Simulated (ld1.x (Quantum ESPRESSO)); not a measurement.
**Pseudopotential generation for Co: PAW, PBE**

Do these settings give a usable potential? It is generated, then checked for transferability, scattering, ghosts and hardness.

Program: ld1.x (Quantum ESPRESSO) 7.5. Reference atom: PBE, scalar-relativistic, spherical and spin-unpolarised. All values are calculated.

## (1) The atom and the settings

Typed settings, in words:

```
element                 : cobalt (Co, Z = 27)
type                    : PAW
frozen core             : [Ne] 3s2
valence charge          : 15
reference configuration : 3p6 3d7 4s1 4p0 (charge +1)
partial waves           : 4s (bound): rcut 1.90, rcutus 2.35 bohr; 4s channel at 2.75 Ry: rcut 1.90, rcutus 2.35 bohr; 3p (bound): rcut 1.25, rcutus 1.75 bohr; 4p (bound, empty): rcut 1.25, rcutus 1.75 bohr; 3d (bound): rcut 0.85, rcutus 0.95 bohr; 3d channel at 0.2 Ry: rcut 0.85, rcutus 0.95 bohr
local potential         : all-electron potential smoothed inside 1.35 bohr (lloc = -1)
core correction         : Bessel-smoothed model core inside 0.80 bohr
augmentation charge     : PSQ, inside the norm-conserving radii
```

An earlier all-electron run gives the scale for the radii.

All-electron outer shells of the reference configuration (PBE, scalar-relativistic, ld1.x):

| shell | level (eV) | outermost node (bohr) | outermost maximum (bohr) |
| --- | --- | --- | --- |
| 2p | -778.64 | – | 0.17 |
| 3s | -111.23 | 0.31 | 0.66 |
| 3p | -74.47 | 0.28 | 0.68 |
| 3d | -16.96 | – | 0.66 |
| 4s | -12.76 | 0.96 | 2.21 |
| 4p | -7.47 | 1.04 | 2.76 |

## (2) The generation run

Co.in reads:

```
 &input
   title='Co', zed=27., rel=1, dft='PBE', iswitch=3,
   config='[Ar] 3d7 4s1 4p0',
   nld=3, rlderiv=2.55, eminld=-7.0, emaxld=5.0, deld=0.02
 /
 &inputp
   pseudotype=3, lpaw=.true., tm=.true., lloc=-1, rcloc=1.35,
   nlcc=.true., new_core_ps=.true., rcore=0.80,
   which_augfun='PSQ', rmatch_augfun_nc=.true.,
   file_pseudopw='Co.UPF', file_wfcaegen='ae.wfc', file_wfcncgen='nc.wfc', file_beta='beta', file_chi='chi', file_wfcusgen='us.wfc'
 /
6
4S  1  0   1.00   0.00  1.90  2.35  0.0
4S  1  0   0.00   2.75  1.90  2.35  0.0
3P  2  1   6.00   0.00  1.25  1.75  0.0
4P  3  1   0.00   0.00  1.25  1.75  0.0
3D  3  2   7.00   0.00  0.85  0.95  0.0
3D  3  2   0.00   0.20  0.85  0.95  0.0
 &test
   configts(1)='3p6 3d7 4s1 4p0'
 /
```

Command:

```console
ld1.x < Co.in > Co.out
```

Output in Co.out (without the banner and most projector matrices):

```text
     Program LD1 v.7.5
     --------------------------- All-electron run ----------------------------

     Co
     scalar relativistic calculation

     atomic number is 27.00
     dft =PBE   lsd =0 sic =0 latt =0  beta=0.20 tr2=1.0E-14
     Exchange-correlation= PBE
                           (   1   4   3   4   0   0   0)
     mesh =1193 r(mesh) =  99.89935 a.u. xmin = -7.00 dx = 0.01250
     1 Ry =  13.60569312 eV, c = 137.03599908

     n l     nl                  e(Ry)          e(Ha)          e(eV)
     1 0     1S 1( 2.00)      -558.7352      -279.3676     -7601.9795
     2 0     2S 1( 2.00)       -66.7138       -33.3569      -907.6877
     2 1     2P 1( 6.00)       -57.2291       -28.6146      -778.6420
     3 0     3S 1( 2.00)        -8.1749        -4.0874      -111.2249
     3 1     3P 1( 6.00)        -5.4735        -2.7368       -74.4708
     3 2     3D 1( 7.00)        -1.2465        -0.6232       -16.9589
     4 0     4S 1( 1.00)        -0.9380        -0.4690       -12.7626
     4 1     4P 1( 0.00)        -0.5489        -0.2744        -7.4677

     final scf error:  6.9E-16 reached in  28 iterations

     Etot =   -2785.631149 Ry,   -1392.815574 Ha,  -37900.442564 eV

     Ekin =    2821.629483 Ry,    1410.814741 Ha,   38390.224848 eV
     Encl =   -6656.762428 Ry,   -3328.381214 Ha,  -90569.866788 eV
     Eh   =    1167.744310 Ry,     583.872155 Ha,   15887.970727 eV
     Exc  =    -118.242513 Ry,     -59.121257 Ha,   -1608.771350 eV

     normalization and overlap integrals

     s(1S/1S) =  1.000000  <r> =   0.0562  <r2> =    0.0042  r(max) =   0.0366
     s(2S/2S) =  1.000000  <r> =   0.2555  <r2> =    0.0770  r(max) =   0.2131
     s(2P/2P) =  1.000000  <r> =   0.2250  <r2> =    0.0622  r(max) =   0.1723
     s(3S/3S) =  1.000000  <r> =   0.7740  <r2> =    0.6920  r(max) =   0.6648
     s(3P/3P) =  1.000000  <r> =   0.8165  <r2> =    0.7870  r(max) =   0.6816
     s(3D/3D) =  1.000000  <r> =   1.0473  <r2> =    1.4566  r(max) =   0.6648
     s(4S/4S) =  1.000000  <r> =   2.6229  <r2> =    7.8930  r(max) =   2.2071
     s(4P/4P) =  1.000000  <r> =   3.3624  <r2> =   13.0775  r(max) =   2.7640

     ------------------------ End of All-electron run ------------------------

     --------------------- Generating PAW atomic setup --------------------

      Generating local potential from pseudized AE potential:
      Matching radius rcloc =   1.3500

      Local pseudo, rcloc= 1.355 Estimated cut-off energy=    13.15 Ry

      Computing core charge for nlcc:

       r > 0.80 : true rho core
      Core charge pseudized with two Bessel functions
      Integrated core pseudo-charge :   2.78
      Wfc-us  4S rcutus= 2.349  Estimated cut-off energy=     8.23 Ry
      Wfc-us  4S rcutus= 2.349  Estimated cut-off energy=    17.39 Ry
      Wfc-us  3P rcutus= 1.740  Estimated cut-off energy=    28.93 Ry
      Wfc-us  4P rcutus= 1.740  Estimated cut-off energy=    22.32 Ry
      Wfc-us  3D rcutus= 0.955  Estimated cut-off energy=   124.26 Ry
      Wfc-us  3D rcutus= 0.955  Estimated cut-off energy=   130.06 Ry

     Required augmentation: PSQ   radius:    2.350000

     Q pseudized with Bessel functions
     Expected ecutrho=     547.6355 due to l1=  2   l2=  2

     Estimated PAW energy = -303.585563 Ryd

     The PAW screened D coefficients
     1.47051     1.47460     0.00000     0.00000     0.00000     0.00000
     1.47460     1.69844     0.00000     0.00000     0.00000     0.00000
     0.00000     0.00000    -4.49952    -0.55690     0.00000     0.00000
     0.00000     0.00000    -0.55690     0.07857     0.00000     0.00000
     0.00000     0.00000     0.00000     0.00000    -4.25822    -2.94193
     0.00000     0.00000     0.00000     0.00000    -2.94193    -2.02716

     The PAW descreened D coefficients (US)
     0.58607     0.96810     0.00000     0.00000     0.00000     0.00000
     0.96810     0.00881     0.00000     0.00000     0.00000     0.00000
     0.00000     0.00000     4.09149     1.45218     0.00000     0.00000
     0.00000     0.00000     1.45218     0.46473     0.00000     0.00000
     0.00000     0.00000     0.00000     0.00000    -1.77276    -1.07481
     0.00000     0.00000     0.00000     0.00000    -1.07481    -0.63129

     ------------------- End of pseudopotential generation -------------------

     [... the all-electron block is printed once more ...]


     Computing logarithmic derivative in   2.54832
     Computing logarithmic derivative in   2.54832
     Computing the partial wave expansion
     R is outside the sphere for l=    0 j= 0.00
     R is outside the sphere for l=    0 j= 0.00
     R is outside the sphere for l=    1 j= 0.00
     R is outside the sphere for l=    1 j= 0.00
     R is outside the sphere for l=    2 j= 0.00
     R is outside the sphere for l=    2 j= 0.00

     ---------------------- Testing the pseudopotential ----------------------

     Co
     scalar relativistic calculation

     atomic number is 27.00   valence charge is 15.00
     dft = SLA  PW   PBX  PBC   lsd =0 sic =0 latt =0  beta=0.20 tr2=1.0E-14
     mesh =1193 r(mesh) =  99.89935 xmin = -7.00 dx = 0.01250

     n l     nl             e AE (Ry)        e PS (Ry)    De AE-PS (Ry)
     2 1     3P   1( 6.00)       -5.47350       -5.47351        0.00001
     3 2     3D   1( 7.00)       -1.24646       -1.24647        0.00001
     1 0     4S   1( 1.00)       -0.93803       -0.93803        0.00000
     3 1     4P   1( 0.00)       -0.54886       -0.54886       -0.00000

     eps = 9.0E-15  iter =  4

     Etot =   -2785.631149 Ry,   -1392.815574 Ha,  -37900.442564 eV
     Etotps =  -303.585591 Ry,    -151.792795 Ha,   -4130.492382 eV

     Ekin =     268.733719 Ry,     134.366860 Ha,    3656.308514 eV
     Encl =    -632.664813 Ry,    -316.332407 Ha,   -8607.843299 eV
     Ehrt =     178.588005 Ry,      89.294002 Ha,    2429.813589 eV
     Ecxc =    -118.242501 Ry,     -59.121251 Ha,   -1608.771187 eV
     (Ecc =      -4.139544 Ry,      -2.069772 Ha,     -56.321360 eV)

     ---------------------- End of pseudopotential test ----------------------
```

Run time: 1.6 s. Hardware: 1 thread, shared host. (Generation and the later configuration tests together.)

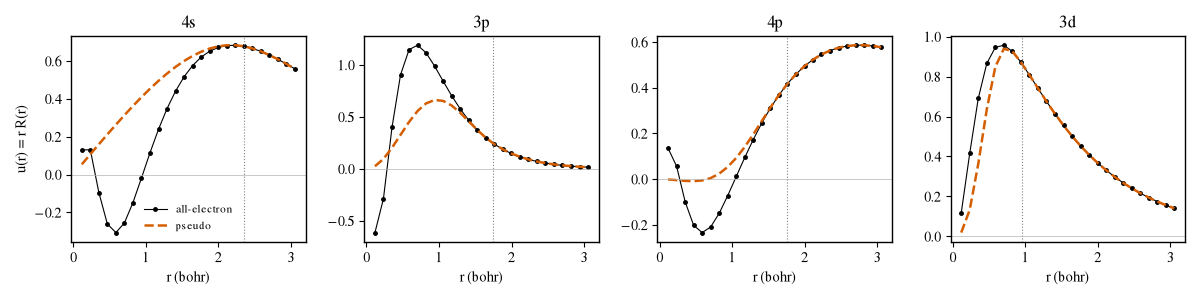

All-electron and pseudo partial waves (4s, 3p, 4p, 3d), with the matching radii dotted. The curves join 26 sampled radii, too few to resolve the innermost nodes.

(Part 1 of 2 ends here.)
